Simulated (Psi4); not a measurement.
**CHBrClF (bromochlorofluoromethane) at 4 levels**

Aim: a comparison of 4 runs (BLYP/def2-SVPD, PBE/def2-SVPD, SVWN5/def2-SVPD, revPBE/def2-SVPD) of CHBrClF (bromochlorofluoromethane). 

The calculation is run with Psi4 1.11.

1 further run of the same task is left out (set aside as unsound or not needed).

### 1 The molecule

CHBrClF: 5 atoms, total charge 0, spin state singlet. As SMILES, `FC(Cl)Br`. The C2–H5 distance was set to 1.413 Å, away from the relaxed value.

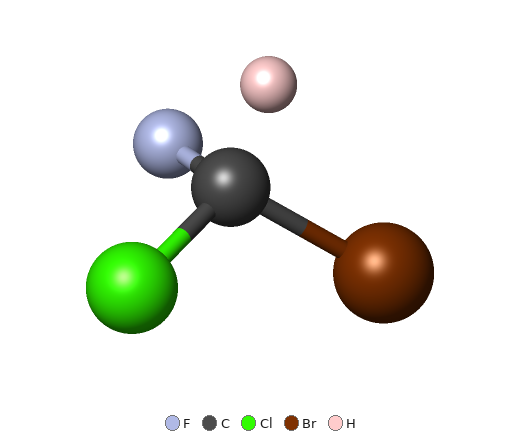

The structure, seen from a chosen angle (fluorine light blue, carbon dark grey, chlorine green, bromine brown, hydrogen pink).

### 2 Energy and forces at BLYP/def2-SVPD (run 1)

File run.py:

```python
import psi4

psi4.set_memory(1600000000)
psi4.set_num_threads(1)
psi4.core.set_output_file('chbrclf.out', False)

molecule = psi4.geometry("""
F     -0.576046    -0.127391     1.383348
C     -0.057546    -0.190491     0.150348
Cl     1.288954    -1.312591     0.129448
Br    -1.440846    -0.705291    -1.099352
H      0.406800     1.084900    -0.242500
symmetry c1
no_reorient
no_com
""")

options = {'puream': True, 'e_convergence': 1e-09, 'd_convergence': 1e-08, 'scf_type': 'pk', 'dft_radial_points': 99, 'dft_spherical_points': 590}
psi4.set_options(options)

result, w = psi4.gradient('blyp/def2-SVPD', return_wfn=True)
psi4.oeprop(w, 'MAYER_INDICES', 'LOWDIN_CHARGES', 'DIPOLE', title='BLYP')
print('gradient / Eh bohr^-1')
print(result.np.round(6))
print(f'energy = {w.energy():.10f} Eh')
for k, v in sorted(psi4.core.scalar_variables().items()):
    print(f'{k:45s} {v:18.10f}')
```

Command:

```
$ python run.py
```

chbrclf.out:

```text
[...]
  Running in c1 symmetry.
[...]
  Nuclear repulsion =  321.138514927330050
[...]
  Multiplicity = 1
[...]
  Nalpha       = 34
  Nbeta        = 34
[...]
    Number of basis functions: 119
[...]
   @RKS iter   1: -3171.94643302297754   -1.08366e+00   1.24508e-02 ADIIS/DIIS
[...]
   @RKS iter  13: -3172.31593358312875   -9.09495e-12   1.64479e-09 DIIS
[...]
    Orbital Energies [Eh]
    ---------------------
    Doubly Occupied:
       1A   -481.100298     2A   -100.751052     3A    -61.828667
       4A    -55.771234     5A    -55.766788     6A    -55.766727
       7A    -24.358081     8A    -10.137397     9A     -9.214196
      10A     -8.421351    11A     -7.054068    12A     -7.042049
      13A     -7.041912    14A     -6.308058    15A     -6.293362
      16A     -6.293177    17A     -2.513819    18A     -2.510076
      19A     -2.509929    20A     -2.499053    21A     -2.499052
      22A     -1.154322    23A     -0.819470    24A     -0.741371
      25A     -0.596197    26A     -0.490296    27A     -0.475502
      28A     -0.468281    29A     -0.360882    30A     -0.353616
      31A     -0.309971    32A     -0.287048    33A     -0.269037
      34A     -0.264824
[...]
  @RKS Final Energy: -3172.31593358312875
   => Energetics <=
    Nuclear Repulsion Energy =            321.1385149273300499
    One-Electron Energy =               -5046.6047586503027560
    Two-Electron Energy =                1688.8025371222629474
    DFT Exchange-Correlation Energy =    -135.6522269824188811
    Empirical Dispersion Energy =           0.0000000000000000
    VV10 Nonlocal Energy =                  0.0000000000000000
    Total Energy =                      -3172.3159335831287535
[...]
  -Total Gradient:
     Atom            X                  Y                   Z
    ------   -----------------  -----------------  -----------------
       1        0.004233565879    -0.004532296482    -0.012710829985
       2       -0.026732121734    -0.078492333901     0.027096198001
       3       -0.015298606341     0.009353516845    -0.000318174532
       4        0.011503378426     0.002223916188     0.010168880441
       5        0.026294467694     0.071447229745    -0.024259700776
[...]
 Multipole Moments:
 ------------------------------------------------------------------------------------
     Multipole            Electronic (a.u.)      Nuclear  (a.u.)        Total (a.u.)
 ------------------------------------------------------------------------------------
 L = 1.  Multiply by 2.5417464519 to convert [e a0] to [Debye]
 Dipole X            :         63.7265935          -63.5709198            0.1556738
 Dipole Y            :         91.4005152          -91.0919745            0.3085407
 Dipole Z            :         43.5967084          -43.7792549           -0.1825465
 Magnitude           :                                                    0.3908387
[...]
```

Standard output:

```text
gradient / Eh bohr^-1
[[ 0.004234 -0.004532 -0.012711]
 [-0.026732 -0.078492  0.027096]
 [-0.015299  0.009354 -0.000318]
 [ 0.011503  0.002224  0.010169]
 [ 0.026294  0.071447 -0.02426 ]]
energy = -3172.3159335831 Eh
CURRENT ENERGY                                  -3172.3159335831
CURRENT REFERENCE ENERGY                        -3172.3159335831
DD SOLVATION ENERGY                                 0.0000000000
DFT FUNCTIONAL TOTAL ENERGY                     -3172.3159335831
DFT TOTAL ENERGY                                -3172.3159335831
DFT VV10 ENERGY                                     0.0000000000
DFT XC ENERGY                                    -135.6522269824
GRID ELECTRONS ALPHA                               33.9999999771
GRID ELECTRONS BETA                                33.9999999771
GRID ELECTRONS TOTAL                               67.9999999543
NUCLEAR REPULSION ENERGY                          321.1385149273
ONE-ELECTRON ENERGY                             -5046.6047586503
PCM POLARIZATION ENERGY                             0.0000000000
PE ENERGY                                           0.0000000000
SCF ITERATION ENERGY                            -3172.3159335831
SCF ITERATIONS                                     13.0000000000
SCF TOTAL ENERGY                                -3172.3159335831
TWO-ELECTRON ENERGY                              1688.8025371223
XC GRID RADIAL POINTS                              99.0000000000
XC GRID SPHERICAL POINTS                          590.0000000000
XC GRID TOTAL POINTS                           281294.0000000000
```

It took 18 s on 1 thread of Intel Xeon 6975P-C (Granite Rapids), shared host; peak memory 0.73 GiB.

### 3 The energy at PBE/def2-SVPD (run 2)

File run.py:

```python
import numpy as np
from ase.calculators.psi4 import Psi4
from ase import Atoms

a = Atoms(['F', 'C', 'Cl', 'Br', 'H'], positions=[
    [-0.576046, -0.127391, 1.383348],
    [-0.057546, -0.190491, 0.150348],
    [1.288954, -1.312591, 0.129448],
    [-1.440846, -0.705291, -1.099352],
    [0.406800, 1.084900, -0.242500],
])
calc = Psi4(atoms=a, method='pbe', basis='def2-SVPD', memory='1600MB', num_threads=1, charge=0, multiplicity=1, label='psi4-calc')
calc.psi4.set_options({'puream': True, 'e_convergence': 1e-09, 'd_convergence': 1e-08, 'scf_type': 'pk', 'dft_radial_points': 99, 'dft_spherical_points': 590})
a.calc = calc

print(f'energy: {a.get_potential_energy():.6f} eV')
```

Command:

```
$ python run.py
```

psi4-calc.dat:

```text
[...]
  Running in c1 symmetry.
[...]
  Nuclear repulsion =  321.138514927330050
[...]
  Multiplicity = 1
[...]
  Nalpha       = 34
  Nbeta        = 34
[...]
    Number of basis functions: 119
[...]
   @RKS iter   1: -3171.24682175762246   -1.08625e+00   1.23610e-02 DIIS/ADIIS
[...]
   @RKS iter  12: -3171.60589265991121   -1.50067e-11   9.49658e-09 DIIS
[...]
    Orbital Energies [Eh]
    ---------------------
    Doubly Occupied:
       1A   -480.968995     2A   -100.685145     3A    -61.808242
       4A    -55.739687     5A    -55.735215     6A    -55.735153
       7A    -24.329458     8A    -10.115032     9A     -9.217240
      10A     -8.432805    11A     -7.049210    12A     -7.036964
      13A     -7.036804    14A     -6.315012    15A     -6.300283
      16A     -6.300089    17A     -2.516196    18A     -2.512486
      19A     -2.512328    20A     -2.501418    21A     -2.501416
      22A     -1.163186    23A     -0.827359    24A     -0.747214
      25A     -0.603309    26A     -0.496908    27A     -0.481552
      28A     -0.474421    29A     -0.366102    30A     -0.358797
      31A     -0.316167    32A     -0.292409    33A     -0.274778
      34A     -0.270773
[...]
  @RKS Final Energy: -3171.60589265991121
   => Energetics <=
    Nuclear Repulsion Energy =            321.1385149273300499
    One-Electron Energy =               -5046.7547244164370568
    Two-Electron Energy =                1688.9471563957004037
    DFT Exchange-Correlation Energy =    -134.9368395665045455
    Empirical Dispersion Energy =           0.0000000000000000
    VV10 Nonlocal Energy =                  0.0000000000000000
    Total Energy =                      -3171.6058926599112056
[...]
 Multipole Moments:
 ------------------------------------------------------------------------------------
     Multipole            Electronic (a.u.)      Nuclear  (a.u.)        Total (a.u.)
 ------------------------------------------------------------------------------------
 L = 1.  Multiply by 2.5417464519 to convert [e a0] to [Debye]
 Dipole X            :         -6.6155184            6.7693194            0.1538010
 Dipole Y            :         -1.2192687            1.5432210            0.3239523
 Dipole Z            :         -4.2971467            4.1279400           -0.1692068
 Magnitude           :                                                    0.3965233
[...]
```

The script printed:

```text
energy: -86303.792262 eV
```

Wall time 12 s (1 thread of Intel Xeon 6975P-C (Granite Rapids), shared host); peak memory 0.76 GiB.

Run 3 isn't shown in full; the table further down has it.

### 4 Energy and gradient at revPBE/def2-SVPD (run 4)

File chbrclf.xyz:

```xyz
5
CHBrClF
F     -0.576046    -0.127391     1.383348
C     -0.057546    -0.190491     0.150348
Cl     1.288954    -1.312591     0.129448
Br    -1.440846    -0.705291    -1.099352
H      0.406800     1.084900    -0.242500
```

File job.py:

```python
import psi4

psi4.set_memory(1600000000)
psi4.set_num_threads(1)
psi4.core.set_output_file('run.log', False)

with open('chbrclf.xyz') as f:
    atoms = ''.join(f.readlines()[2:])
mol = psi4.geometry('0 1\n' + atoms + 'symmetry c1')

psi4.set_options({
    'basis': 'def2-SVPD',
    'puream': True,
    'e_convergence': 1e-09,
    'd_convergence': 1e-08,
    'scf_type': 'pk',
    'dft_radial_points': 99,
    'dft_spherical_points': 590,
})

e_tot, wfn = psi4.gradient('revpbe', molecule=mol, return_wfn=True)
psi4.oeprop(wfn, 'MAYER_INDICES', 'QUADRUPOLE', 'DIPOLE')
print('gradient / Eh bohr^-1')
print(e_tot.np.round(6))
print(f'energy = {wfn.energy():.10f} Eh')
```

Command:

```
$ python job.py
```

run.log:

```text
[...]
  Running in c1 symmetry.
[...]
  Nuclear repulsion =  321.138514927330050
[...]
  Multiplicity = 1
[...]
  Nalpha       = 34
  Nbeta        = 34
[...]
    Number of basis functions: 119
[...]
   @RKS iter   1: -3171.61501789368504   -1.09501e+00   1.23469e-02 ADIIS/DIIS
[...]
   @RKS iter  12: -3171.97124483334619   -1.45519e-11   9.65178e-09 DIIS
[...]
    Orbital Energies [Eh]
    ---------------------
    Doubly Occupied:
       1A   -480.993286     2A   -100.699922     3A    -61.808107
       4A    -55.730704     5A    -55.726224     6A    -55.726165
       7A    -24.340327     8A    -10.126532     9A     -9.219757
      10A     -8.433869    11A     -7.046026    12A     -7.033736
      13A     -7.033587    14A     -6.313548    15A     -6.298665
      16A     -6.298479    17A     -2.512731    18A     -2.509002
      19A     -2.508850    20A     -2.497849    21A     -2.497848
      22A     -1.163946    23A     -0.826486    24A     -0.745308
      25A     -0.602197    26A     -0.495113    27A     -0.479438
      28A     -0.472149    29A     -0.364196    30A     -0.357109
      31A     -0.314532    32A     -0.291135    33A     -0.273346
      34A     -0.269327
[...]
  @RKS Final Energy: -3171.97124483334619
   => Energetics <=
    Nuclear Repulsion Energy =            321.1385149273300499
    One-Electron Energy =               -5046.8465066691060201
    Two-Electron Energy =                1689.0515536778600563
    DFT Exchange-Correlation Energy =    -135.3148067694304473
    Empirical Dispersion Energy =           0.0000000000000000
    VV10 Nonlocal Energy =                  0.0000000000000000
    Total Energy =                      -3171.9712448333461907
[...]
  -Total Gradient:
     Atom            X                  Y                   Z
    ------   -----------------  -----------------  -----------------
       1        0.003166423115    -0.004184216378    -0.009954897157
       2       -0.026362646190    -0.076047537348     0.026960307180
       3       -0.011174555799     0.006341995728     0.000057053923
       4        0.007728410546     0.001232404299     0.007198623066
       5        0.026647142731     0.072657896827    -0.024280732259
[...]
 Multipole Moments:
 ------------------------------------------------------------------------------------
     Multipole            Electronic (a.u.)      Nuclear  (a.u.)        Total (a.u.)
 ------------------------------------------------------------------------------------
 L = 1.  Multiply by 2.5417464519 to convert [e a0] to [Debye]
 Dipole X            :         -6.6231074            6.7693194            0.1462119
 Dipole Y            :         -1.2243948            1.5432210            0.3188262
 Dipole Z            :         -4.2892448            4.1279400           -0.1613048
 Magnitude           :                                                    0.3860665
 L = 2.  Multiply by 1.3450342976 to convert [e a0^2] to [Debye ang]
 Quadrupole XX       :       -343.9543561          312.9091255          -31.0452306
 Quadrupole XY       :         57.2889121          -56.5319393            0.7569728
[...]
```

On the terminal:

```text
gradient / Eh bohr^-1
[[ 3.1660e-03 -4.1840e-03 -9.9550e-03]
 [-2.6363e-02 -7.6048e-02  2.6960e-02]
 [-1.1175e-02  6.3420e-03  5.7000e-05]
 [ 7.7280e-03  1.2320e-03  7.1990e-03]
 [ 2.6647e-02  7.2658e-02 -2.4281e-02]]
energy = -3171.9712448333 Eh
```

Run time: 18 s. Hardware: 1 thread of Intel Xeon 6975P-C (Granite Rapids), shared host; peak memory 0.73 GiB.

### 5 All runs side by side

| run | level | task | energy (Eh) | dipole moment (D) | HOMO energy (eV) | LUMO energy (eV) | wall time |
| --- | --- | --- | --- | --- | --- | --- | --- |
| 1 | BLYP/def2-SVPD | gradient | -3172.315934 | 0.99 | -7.21 | -2.27 | 18 s |
| 2 | PBE/def2-SVPD | energy | -3171.605893 | 1.01 | -7.37 | -2.34 | 12 s |
| 3 | SVWN5/def2-SVPD | energy | -3166.314013 | 1.10 | -7.50 | -2.47 | 9.3 s |
| 4 | revPBE/def2-SVPD | gradient | -3171.971245 | 0.98 | -7.33 | -2.28 | 18 s |

### 6 What came out

```
                       quantity           value
            run 4: total energy  -3171.97124 Eh
           run 4: dipole moment          0.98 D
             run 4: HOMO energy        -7.33 eV
             run 4: LUMO energy        -2.28 eV
           run 4: HOMO–LUMO gap         5.05 eV
run 4: largest force on an atom      4.365 eV/Å
```

In words: The dipole moment (its size) runs from 0.98 D (revPBE/def2-SVPD) to 1.10 D (SVWN5/def2-SVPD). The HOMO–LUMO gap runs from 4.94 eV (BLYP/def2-SVPD) to 5.05 eV (revPBE/def2-SVPD). Totals of different functionals can't be ranked against each other. All runs together took 58 s, the longest 18 s.
